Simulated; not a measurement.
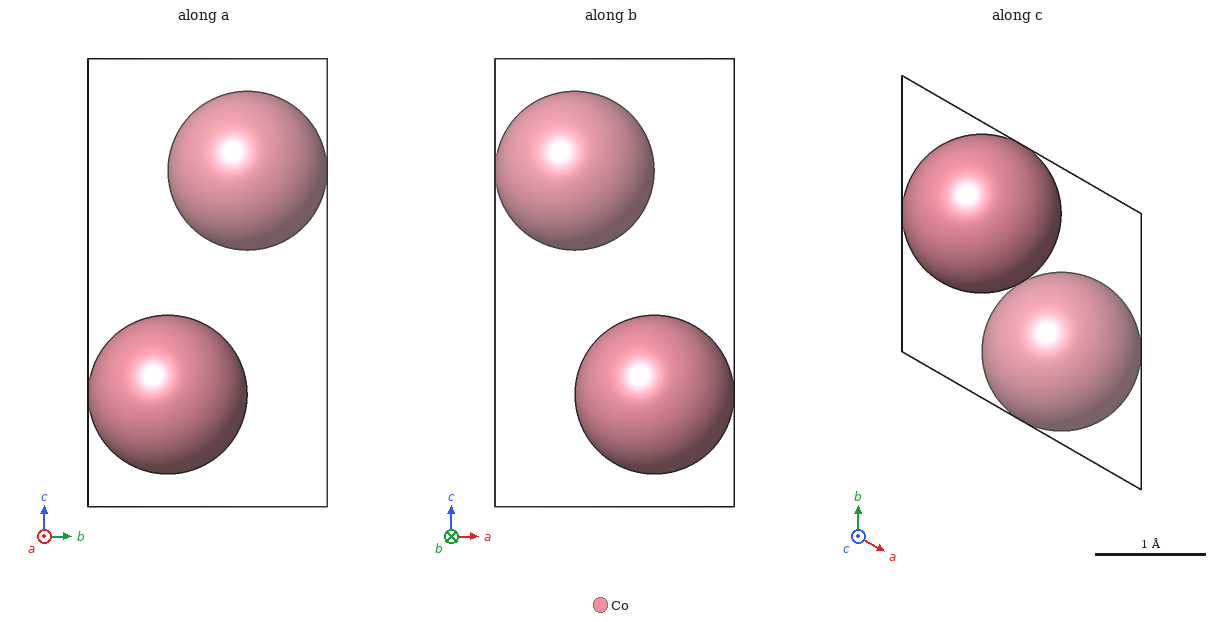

This spheres-only model is shown along the a axis, along the b axis and along the c axis. One conventional unit cell is outlined, and atoms on its boundary appear in each equivalent place.

How many atoms are there in one cell?

Answer. 2 (cobalt), counting shared atoms by their share.

What are the crystal system and the lattice centring?

Answer. Primitive hexagonal.

Which of the 230 space groups is it?

Answer. P6_3/mmc (No. 194), with Co on 2d.

Which prototype does it follow?

Answer. Hexagonal close-packed (Mg type).

The structure was taken from the standard structure of this element. Earlier steps of the study may have refined or changed the cell and positions. An electronic-structure calculation with the program was run on it.

At this level of theory the cell isn't at rest (stretched, at -5 GPa), so its distances can differ from those at equilibrium, the more so the softer the solid.

Cost: the PBE single point with spin-orbit coupling behind this (2 atoms in its input) took 20 s on 4 threads of Intel Xeon Platinum 8488C (Sapphire Rapids), with a peak memory of 0.96 GiB. The host was shared with other jobs. The program was a development build.
